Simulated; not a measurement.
NaHgBr₃: single-point calculation

The run: single-point calculation of NaHgBr₃ (5 atoms in the cell). Method and program: DFT, r2SCAN+rVV10, plane waves, PAW, no spin polarisation.

The structure was built on a prototype by a generator; it need not be a known phase. The geometry comes from this level: r2scan-rvv10. Figures and captions count atoms from 1; the log counts them from 0 in places.

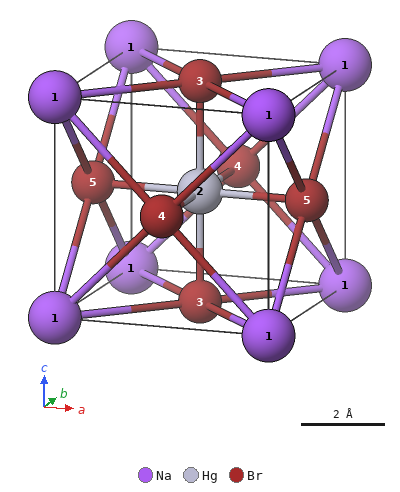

The input geometry (ball-and-stick view of the cell of the calculation, seen slightly off an axis; atoms are numbered from 1 in the order of the input). An atom can appear more than once, as a periodic image.

The input
```yaml
crystal:
  lattice:
    - [5.4943917573, 0.0, 0.0]
    - [0.0, 5.4943917573, 0.0]
    - [0.0, 0.0, 5.4943917573]
  atoms:
    - { symbol: Na, position: [0.0, 0.0, 0.0] }
    - { symbol: Hg, position: [0.5, 0.5, 0.5] }
    - { symbol: Br, position: [0.5, 0.5, 0.0] }
    - { symbol: Br, position: [0.5, 0.0, 0.5] }
    - { symbol: Br, position: [0.0, 0.5, 0.5] }
kpoints:
  mp_grid: { grid: [6, 6, 6] }
  band_path:
    path: [[0.0, 0.0, 0.0], [0.0, 0.5, 0.0], [0.5, 0.5, 0.0], [0.5, 0.5, 0.5]]
    npoints: 1
hamiltonian:
  xc: r2scan
  dispersion: rvv10
scf:
  occupations: { method: fermi_dirac, width: 0.03 }
  n_extra_bands: 5
output:
  forces: true
  stress: true
  eigenvalues: true
  write_density: true
  write_potential: true
  elf: true
  volumetric_format: npy
```

Run on 2 threads of Arm Neoverse V1, 24 GiB of memory available, shared host.

Launched with:
```bash
dft run input.yaml --threads 2 --pin off --max-ram 2211MiB --backend cpu --events-out ev --progress --plain --runs-dir out
```

The program's output
```
scf.n_extra_bands = 5 over 25 filled bands (N_el = 50.0): the run solves 30 bands
Engine: dft, aarch64-unknown-linux-gnu
Pseudopotentials: kind: paw
Pseudopotential: Na, paw, valence charge 9, recommended cutoff 500 eV (meta_gga), Na.paw
Pseudopotential: Hg, paw, valence charge 20, recommended cutoff 500 eV (meta_gga), Hg.paw
Pseudopotential: Br, paw, valence charge 7, recommended cutoff 500 eV (meta_gga), Br.paw
Functional definition: r2SCAN+rVV10
  parameter k0 = 0.174
  parameter k1 = 0.065
  parameter a1 = 4.9479
  exchange = r2scan_x(k0 = k0, k1 = k1, a1 = a1)
  correlation = r2scan_c + rvv10(11.95, 0.0093)
Crystal: 5 atoms, lattice volume = 165.867 Å³
Basis set: ecut = 500 eV, 4169 PW (Γ), exchange–correlation on 180×180×180 points (64 copies of the dense FFT grid, shifted against one another)
Bands: 30, of which v1, the nominal top of the filled ones, is band 25 counted from 1 (24 counted from 0)
Symmetry: 48 space group operations
Space group: Pm-3m (ITA 221), of the structure as read, at distance tolerance 5.5e-5 Å
k-points: 20 of 216
Non-local potential: Na, projectors of the file, l = 0: 3, l = 1: 2, l = 2: 1
Non-local potential: Hg, projectors of the file, l = 0: 3, l = 1: 2, l = 2: 2, l = 3: 1
Non-local potential: Br, projectors of the file, l = 0: 2, l = 1: 2, l = 2: 2
PAW form: soft (Blöchl's): semilocal exchange-correlation on the pseudo side does not see the compensation charge
rVV10 density: all electrons in the spheres
PAW frozen core: Na, regenerated for the run's functional (the file was generated under x = pbe(κ = 0.804, μ = 0.2195149727645171), c = pbe(β = 0.06672455060314922))
PAW frozen core: Hg, regenerated for the run's functional (the file was generated under x = pbe(κ = 0.804, μ = 0.2195149727645171), c = pbe(β = 0.06672455060314922))
PAW frozen core: Br, regenerated for the run's functional (the file was generated under x = pbe(κ = 0.804, μ = 0.2195149727645171), c = pbe(β = 0.06672455060314922))
PAW one-centre angular grid: Na, 302 points (default); XC on 339 of its mesh's 2595 points in the sphere
PAW one-centre angular grid: Hg, 590 points (default); XC on 160 Gauss nodes
PAW one-centre angular grid: Br, 302 points (default); XC on 160 Gauss nodes
Initial density: superposition of atomic densities (neutral atoms: chi_scale 0, normalization atom), corrected by the library's trained network
Initial wavefunctions: pseudopotential atomic-orbital guess
Functional: x = r2scan, c = r2scan + rvv10(b = 11.95, C = 0.0093); τ floored in thin density (d = 2e-4 eV/Å³)
SCF iter   1: F=—  HF=-23691.335527 eV  |F-HF|=—  |Δ(HF+E_count)|=         —  Δρ=5.70e-3  dr2=3.23e-2  dr2_τ=3.59e-2  ethr=1.77e-3  ⟨swp⟩=7.7  Hψ=2809  notcnv=0
preconditioner: auto → LDOS  [metal: Δε(μ)=0.038 eV  Ē_g=10.998 eV  σ=0.030 eV  W_gap=0.29  n_scr=26 (ndim 8)  ℏωp=16.8 eV  f_vac=0.198  D(μ)=1.36/eV (n_scr^D=6)  β→1.0]
SCF iter   2: F=—  HF=-23691.361000 eV  |F-HF|=—  |Δ(HF+E_count)|=   2.55e-2  Δρ=3.02e-3  dr2=8.91e-3  dr2_τ=7.71e-4  ethr=6.47e-5  ⟨swp⟩=3.0  Hψ=1422  notcnv=0  defer=16
SCF iter   3: F=—  HF=-23691.356509 eV  |F-HF|=—  |Δ(HF+E_count)|=   4.49e-3  Δρ=4.91e-4  dr2=4.46e-4  dr2_τ=1.50e-5  ethr=1.78e-5  ⟨swp⟩=2.0  Hψ=1145  notcnv=0  defer=16
SCF iter   4: F=—  HF=-23691.356437 eV  |F-HF|=—  |Δ(HF+E_count)|=   7.14e-5  Δρ=1.47e-4  dr2=6.94e-5  dr2_τ=1.44e-6  ethr=8.92e-7  ⟨swp⟩=2.0  Hψ=938  notcnv=0  defer=16
SCF iter   5: F=—  HF=-23691.356373 eV  |F-HF|=—  |Δ(HF+E_count)|=   6.36e-5  Δρ=4.20e-5  dr2=3.06e-6  dr2_τ=3.56e-7  ethr=1.39e-7  ⟨swp⟩=2.0  Hψ=857  notcnv=0  defer=16
SCF iter   6: F=—  HF=-23691.356373 eV  |F-HF|=—  |Δ(HF+E_count)|=   7.14e-7  Δρ=1.18e-5  dr2=2.10e-7  dr2_τ=1.88e-8  ethr=6.12e-9  ⟨swp⟩=2.0  Hψ=1007  notcnv=0  defer=16
SCF iter   7: F=-23691.356373 eV  HF=-23691.356373 eV  |F-HF|=6.29e-9  |Δ(HF+E_count)|=   8.82e-8  Δρ=2.18e-6  dr2=3.12e-9  dr2_τ=6.41e-10  ethr=2.00e-10  ⟨swp⟩=13.2  Hψ=4786  notcnv=0
SCF 1 converged in 7 iterations: F = -23691.356373 eV  dr2 = 3.12e-9
  greatest PAW one-centre occupation: 1.001 electrons in one spin orbital (limit 2), on the Hg atom at site 1 (counted from 0), in its partial waves of l = 0
NSCF: frozen V_eff on 4 k-points
SCF converged after 7 iterations
Free energy (F): -23691.356373 eV
Harris-Foulkes:  -23691.356373 eV  (|F-HF|=6.29e-9)
Internal energy: -23691.352631 eV  (E = F + TS)
E sigma→0 (E₀):  -23691.354502 eV
Entropy (-TS):   -0.003742 eV (-0.748 meV/atom)
Fermi energy:    2.933430 eV
--- Per-component energies (eV) ---
  E_band       = -920.622538
  E_kinetic    = 1124.059495
  E_local      = -6435.498361  (includes V_loc(G=0)·N_el)
  E_nonlocal   = 401.946686
  E_hartree    = 2588.354839
  E_xc         = -987.207917
  E_vxc        = -684.836123  (∫ρ·V_xc dr)
  E_paw        = -17050.603833  (= ΣΔE_a)
  E_vpaw       = -545.505366  (= ΣTr[D̂ρ^β])
  E_aug_tail   = 0.000358  (compensation charges beyond the density's cutoff)
  E_vtau       = 42.499642  (kinetic-family band-sum trace: ∫τ·v_τ [+ j·A + Jᵃ·Aᵃ] dr)
  E_ewald      = -3331.754121
  E_core_change = -0.649776  (= ΣΔE_core)
  E_smearing   = -0.003742  (= −TS)
  E_closure    = -0.000000  (closes the sum)
  Σ components = -23691.356373   (vs F -23691.356373, Δ=0.00e0)
--- Forces (eV/Å), atoms counted from 1 ---
  atom   1  Na    -0.00000000     0.00000000     0.00000000
  atom   2  Hg     0.00000000     0.00000000    -0.00000000
  atom   3  Br    -0.00000000     0.00000000     0.00000000
  atom   4  Br    -0.00000000    -0.00000000     0.00000000
  atom   5  Br     0.00000000    -0.00000000     0.00000000
  max |Σ_I F_I| component: 9.62e-29 eV/Å
--- Stress (GPa, compression-positive) ---
        0.008689       0.000000      -0.000000
        0.000000       0.008689       0.000000
        0.000000       0.000000       0.008689
  P = ⅓ Tr σ = 0.0087 GPa (0.087 kbar)
--- Band table (eV; the first three rows and the last of 20) ---
  k-point 0: bands = ["-113.3629", "-61.2500", "-61.2500", "-61.2500", "-51.6674", "-22.0519", "-22.0519", "-22.0519", "-12.0118", "-11.4444", "-11.4444", "-3.2794", "-3.2794", "-3.2794", "-3.0048", "-3.0048", "-0.7824", "-0.7824", "-0.7824", "1.3647", "1.3647", "1.3647", "1.5224", "1.5224", "1.5224", "1.9168", "5.8800", "9.6571", "9.6571", "10.9950"]
  k-point 1: bands = ["-113.3630", "-61.2500", "-61.2500", "-61.2500", "-51.6674", "-22.0520", "-22.0519", "-22.0519", "-11.9722", "-11.4552", "-11.4434", "-3.3434", "-3.2996", "-3.2996", "-3.2792", "-3.0047", "-0.7261", "-0.7261", "-0.6753", "1.0222", "1.3218", "1.3507", "1.3507", "1.5011", "1.5011", "2.9325", "6.1674", "9.4925", "9.9752", "10.7826"]
  k-point 2: bands = ["-113.3630", "-61.2500", "-61.2500", "-61.2500", "-51.6674", "-22.0520", "-22.0519", "-22.0519", "-11.8833", "-11.4849", "-11.4415", "-3.8843", "-3.3383", "-3.3383", "-3.2787", "-3.0045", "-0.6094", "-0.6094", "-0.5330", "0.6454", "1.2392", "1.2996", "1.2996", "1.4758", "1.4758", "4.5417", "6.8923", "8.8497", "10.5309", "10.5309"]
  k-point 19: bands = ["-113.3630", "-61.2500", "-61.2500", "-61.2500", "-51.6674", "-22.0520", "-22.0520", "-22.0520", "-11.4942", "-11.4942", "-11.4942", "-4.1885", "-4.1885", "-3.5488", "-3.4515", "-3.4515", "-3.4515", "0.4595", "0.4595", "0.4595", "2.0531", "2.0531", "2.0531", "2.9034", "2.9034", "6.6852", "8.2999", "8.2999", "8.2999", "8.6286"]
```

File bands.tsv
```
# k_distance	band_0	band_1	band_2	band_3	band_4	band_5	band_6	band_7	band_8	band_9	band_10	band_11	band_12	band_13	band_14	band_15	band_16	band_17	band_18	band_19	band_20	band_21	band_22	band_23	band_24	band_25	band_26	band_27	band_28	band_29
# fermi_ev = 2.933430
# lock_threshold_ev = 1e-6
# [0, 0, 0] at k_distance = 0.000000
# [0, 0.5, 0] at k_distance = 0.571782
# [0.5, 0.5, 0] at k_distance = 1.143563
# [0.5, 0.5, 0.5] at k_distance = 1.715345
# levels_relative_to = fermi_ev
# free_energy_ev = -23691.356373
# largest_residual_norms_ev = 1.313e-3 2.483e-4 1.401e-3 1.356e-3 1.513e-3 3.621e-4 4.330e-4 4.162e-4 1.449e-3 1.613e-3 1.592e-3 2.144e-3 1.716e-3 2.306e-3 1.804e-3 1.718e-3 2.234e-3 1.270e-3 1.532e-3 9.029e-4 1.245e-3 2.999e-3 3.222e-3 1.833e-3 2.179e-3 1.120e-3 1.726e-3 1.009e-3 1.639e-3 1.413e-3
0.000000	-116.296378	-64.183478	-64.183478	-64.183478	-54.600784	-24.985351	-24.985351	-24.985351	-14.945206	-14.377797	-14.377797	-6.212858	-6.212858	-6.212858	-5.938243	-5.938243	-3.715805	-3.715805	-3.715805	-1.568771	-1.568771	-1.568771	-1.411040	-1.411040	-1.411040	-1.016658	2.946582	6.723664	6.723664	8.061571
0.571782	-116.296384	-64.183480	-64.183480	-64.183478	-54.600796	-24.985476	-24.985342	-24.985342	-14.764202	-14.440494	-14.373882	-7.047700	-6.290309	-6.290309	-6.211943	-5.937806	-3.481729	-3.481729	-3.408032	-2.428626	-1.734125	-1.670402	-1.670402	-1.462805	-1.462805	2.638510	4.658554	5.183067	7.395668	7.508962
1.143563	-116.296381	-64.183478	-64.183473	-64.183473	-54.600790	-24.985456	-24.985456	-24.985331	-14.572479	-14.433680	-14.433680	-7.123295	-6.910259	-6.388788	-6.288742	-6.288742	-4.646150	-3.220853	-2.543428	-2.061584	-2.061584	-1.646150	-1.646150	-0.890166	-0.039369	4.213510	4.956362	6.184964	6.184964	6.592082
1.715345	-116.296384	-64.183475	-64.183475	-64.183475	-54.600795	-24.985438	-24.985438	-24.985438	-14.427580	-14.427580	-14.427580	-7.121969	-7.121969	-6.482235	-6.384900	-6.384900	-6.384900	-2.473944	-2.473944	-2.473944	-0.880344	-0.880344	-0.880344	-0.030073	-0.030073	3.751795	5.366500	5.366500	5.366500	5.695219
```

File rho_z.tsv
```
# z_ang	rho[e/angstrom^3]
# format = dft-planar-average/11
# lattice	5.494391757	0.000000000	0.000000000
# lattice	0.000000000	5.494391757	0.000000000
# lattice	0.000000000	0.000000000	5.494391757
# sites	5
# site	11	0.000000000	0.000000000	0.000000000
# site	80	2.747195879	2.747195879	2.747195879
# site	35	2.747195879	2.747195879	0.000000000
# site	35	2.747195879	0.000000000	2.747195879
# site	35	0.000000000	2.747195879	2.747195879
0.000000	5.171901e-1
0.122098	4.853333e-1
0.244195	4.015417e-1
0.366293	2.964549e-1
0.488390	2.041539e-1
0.610488	1.424979e-1
0.732586	1.061267e-1
0.854683	8.222376e-2
0.976781	6.596548e-2
1.098878	5.704427e-2
1.220976	5.488004e-2
1.343074	5.949745e-2
1.465171	7.161000e-2
1.587269	9.308990e-2
1.709366	1.268571e-1
1.831464	1.772034e-1
1.953562	2.518559e-1
2.075659	3.545917e-1
2.197757	4.779014e-1
2.319854	6.068835e-1
2.441952	7.248629e-1
2.564049	8.163637e-1
2.686147	8.670264e-1
2.808245	8.670264e-1
2.930342	8.163637e-1
3.052440	7.248629e-1
3.174537	6.068835e-1
3.296635	4.779014e-1
3.418733	3.545917e-1
3.540830	2.518559e-1
3.662928	1.772034e-1
3.785025	1.268571e-1
3.907123	9.308990e-2
4.029221	7.161000e-2
4.151318	5.949745e-2
4.273416	5.488004e-2
4.395513	5.704427e-2
4.517611	6.596548e-2
4.639709	8.222376e-2
4.761806	1.061267e-1
4.883904	1.424979e-1
5.006001	2.041539e-1
5.128099	2.964549e-1
5.250197	4.015417e-1
5.372294	4.853333e-1
```

File v_z.tsv
```
# z_ang	v_es[eV]	v_tot[eV]
# format = dft-planar-average/11
# xc	r2scan
# density_cutoff_ev	2500
# datasets	Na=:simpson_from_first_knot:soft:shift=0	Hg=:simpson_from_first_knot:soft:shift=0	Br=:simpson_from_first_knot:soft:shift=0
# lattice	5.494391757	0.000000000	0.000000000
# lattice	0.000000000	5.494391757	0.000000000
# lattice	0.000000000	0.000000000	5.494391757
# sites	5
# site	11	0.000000000	0.000000000	0.000000000
# site	80	2.747195879	2.747195879	2.747195879
# site	35	2.747195879	2.747195879	0.000000000
# site	35	2.747195879	0.000000000	2.747195879
# site	35	0.000000000	2.747195879	2.747195879
0.000000	-1.045324e0	-9.542608e0
0.122098	-7.694098e-1	-9.206950e0
0.244195	2.192032e-2	-8.130577e0
0.366293	1.219455e0	-6.465675e0
0.488390	2.647552e0	-4.527501e0
0.610488	4.082169e0	-2.585296e0
0.732586	5.309889e0	-8.498199e-1
0.854683	6.198580e0	5.250899e-1
0.976781	6.747864e0	1.333770e0
1.098878	7.070761e0	1.678881e0
1.220976	7.256381e0	1.708313e0
1.343074	7.297071e0	1.438962e0
1.465171	7.176573e0	8.498055e-1
1.587269	6.860656e0	3.065419e-2
1.709366	6.313528e0	-1.151402e0
1.831464	5.364347e0	-2.893905e0
1.953562	3.734070e0	-5.389295e0
2.075659	1.433244e0	-8.584683e0
2.197757	-1.165167e0	-1.204096e1
2.319854	-3.595047e0	-1.531289e1
2.441952	-5.537780e0	-1.805324e1
2.564049	-6.857319e0	-2.004594e1
2.686147	-7.519451e0	-2.107375e1
2.808245	-7.519451e0	-2.107375e1
2.930342	-6.857319e0	-2.004594e1
3.052440	-5.537780e0	-1.805324e1
3.174537	-3.595047e0	-1.531289e1
3.296635	-1.165167e0	-1.204096e1
3.418733	1.433244e0	-8.584683e0
3.540830	3.734070e0	-5.389295e0
3.662928	5.364347e0	-2.893905e0
3.785025	6.313528e0	-1.151402e0
3.907123	6.860656e0	3.065419e-2
4.029221	7.176573e0	8.498055e-1
4.151318	7.297071e0	1.438962e0
4.273416	7.256381e0	1.708313e0
4.395513	7.070761e0	1.678881e0
4.517611	6.747864e0	1.333770e0
4.639709	6.198580e0	5.250899e-1
4.761806	5.309889e0	-8.498199e-1
4.883904	4.082169e0	-2.585296e0
5.006001	2.647552e0	-4.527501e0
5.128099	1.219455e0	-6.465675e0
5.250197	2.192032e-2	-8.130577e0
5.372294	-7.694098e-1	-9.206950e0
```

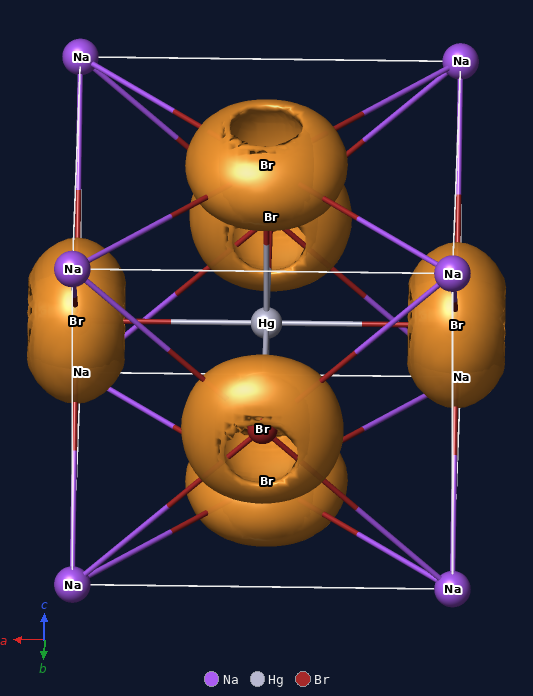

Isosurface of the ELF at 0.85 (orange), seen at an oblique angle. Core shells and regions of very low density are left out. Sticks mark near contacts. The outline is the cell set on symmetry axes. Values along the shortest contacts: Hg–Br (2.75 Å): the ELF peaks at about 0.85 in the valence shell of Br, 0.8 Å from its nucleus, and drops to about 0.20 between the two atoms. The fields are those of the smooth PAW valence density.

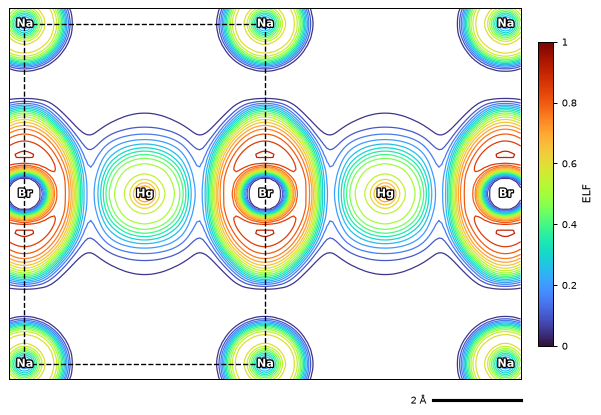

ELF on the (011̄) plane of the conventional cell. Hg–Br (2.75 Å): the ELF peaks at about 0.85 in the valence shell of Br, 0.8 Å from its nucleus, and drops to about 0.20 between the two atoms. The strong features right at Na and Hg lie inside the PAW spheres (semicore, d or f shells) and say nothing about bonding.

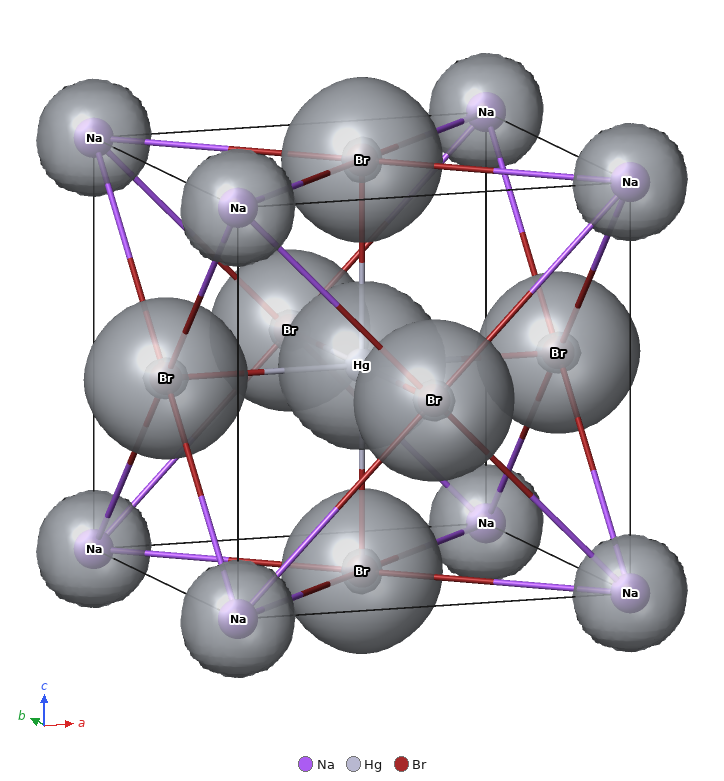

Isosurface of the valence charge density (pseudo) at 0.5 e/Å³ (grey), seen slightly off an axis. Sticks mark near contacts. The outline is the cell set on symmetry axes. At this value the density breaks into separate islands; it holds about 75 % of the electrons treated as valence (semicore included). It is pinched off along the Hg–Br (2.75 Å) and Na–Br (3.89 Å) contacts. On the grid the lowest density along these lines, outside the cores, is 0.32 e/Å³ (Hg–Br, 2.75 Å) and 0.01 e/Å³ (Na–Br, 3.89 Å).

Key numbers

```csv
quantity,value
outcome,converged
space group (tolerance 0.01 Å),Pm-3m (221)
electrons treated,50
free energy,−23691.3564 eV
Fermi energy,2.933 eV
band gap,none (metallic)
pressure,0.01 GPa
largest force (length of the vector),under 0.001 eV/Å
wall time,18 s (CPU time 34 s)
peak memory,0.87 GiB
```

Spin–orbit coupling is left out, which matters for Hg.
